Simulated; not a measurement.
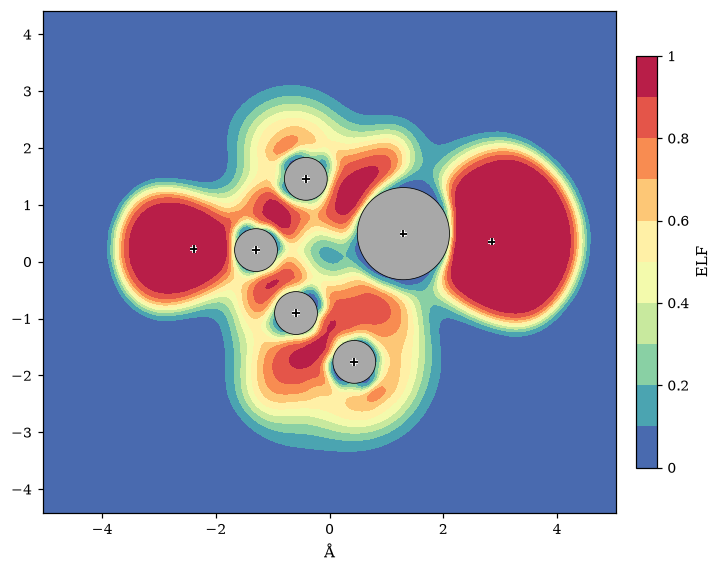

The electron localisation function on a plane through atoms (crosses mark nuclei in the plane; grey discs cover the cores).

The calculation used an electronic-structure code, isolated molecule in a Gaussian basis; Kohn-Sham density functional theory, functional PBE0.

Candidates:
A. C3H10Si
B. C2H4Cl2Si
C. C4H6Al (charge +1)

> Which candidate gave the map?

Candidate C: C4H6Al on the plane of atoms C2, C4 and Al5, which holds C, Al and H. C–C (1.31 Å): the ELF peaks at about 0.90 between the atoms (a multiple bond). C–Al (1.97 Å): the ELF peaks at about 0.95 between the atoms (a shared but strongly polarised pair).

Cost: 3 timed runs behind this (inputs of 9 to 14 atoms) took 23 to 29 s of wall time each, on 2 threads of AMD EPYC (Zen 3). The hosts were shared, and the program was a development build.
